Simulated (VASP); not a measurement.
# Electron bands of InSe, by element

A single layer of InSe with a hexagonal cell, 5.4 Å from its lowest to its highest nuclei, with a = 4.030 Å in the plane. Calculated in VASP with the PBE functional (a plane-wave cutoff of 300 eV and 9 × 9 × 1 k-points). The size of the dots shows how much of each state lies on each element, as shares of the weight projected on atoms.

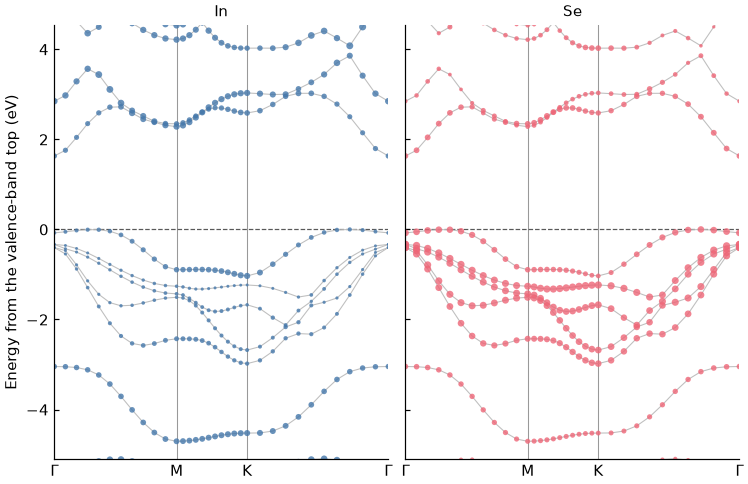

At the valence-band top, between Γ and K (about 27 % of the way from Γ), 70 % of the weight lies on Se and 30 % on In. At the conduction-band bottom, at Γ, 53 % of the weight lies on Se and 47 % on In. Along this path the valence-band top lies between Γ and K (about 27 % of the way from Γ) and the conduction-band bottom at Γ. That makes an indirect gap of 1.63 eV. Vertical transitions start at 1.71 eV, at Γ. Another maximum, between Γ and M (about 27 % of the way from Γ), lies only 5 meV lower. PBE as a rule gives too small a gap, so the measured one is probably larger. Spin–orbit coupling is left out.

The run (VASP, SCF and bands, PBE, InSe, 4 atoms, k-mesh 9×9×1, cutoff 300 eV) took 74 s on 8 MPI ranks of AMD EPYC 7R43 (Zen 3), shared host.
